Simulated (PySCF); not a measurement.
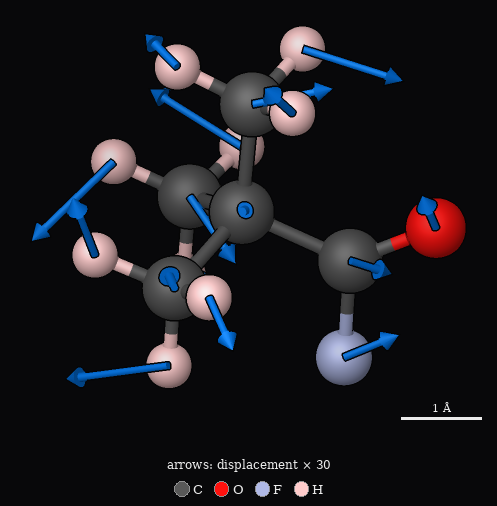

A relaxation of C₅H₉FO. The starting structure is drawn; blue arrows show the displacements, magnified 30 times. The two geometries are superimposed by the best rigid fit.

A ball-and-stick model, seen from a free direction.

The start comes from GFN2-xTB. Its atoms were then displaced at random by about 0.01 Å.

Theory: PBE0-D3(BJ)/def2-SVP geometry optimisation, gas phase in PySCF 2.14.0, density-fitted response routines. 

### Atoms of which element are displaced furthest, and by how much?

Hydrogen: up to 0.054 Å, against 0.037 Å for carbon.

### Describe the change and its energy.

The energy falls by 0.184 eV in 8 geometry steps. The largest move after the best rigid fit is that of an H atom, 0.054 Å. Largest moves by element: H 0.054 Å, C 0.037 Å, F 0.027 Å, O 0.022 Å. Some distances before and after: C–H 1.053 → 1.101 Å, C–C 1.565 → 1.535 Å, C–F 1.371 → 1.347 Å, C–H 1.078 → 1.099 Å. Bond angles that change, for instance: H–C–H 111.3° → 108.0°, C–C–H 108.1° → 111.3°, C–C–H 108.7° → 111.3°.

The PBE0-D3(BJ)/def2-SVP geometry optimisation behind this (16 atoms in its input) took 61 s of wall time on one thread of Arm Neoverse V2, with a peak memory of 0.59 GiB. The host was shared with other jobs, which can slow a run.
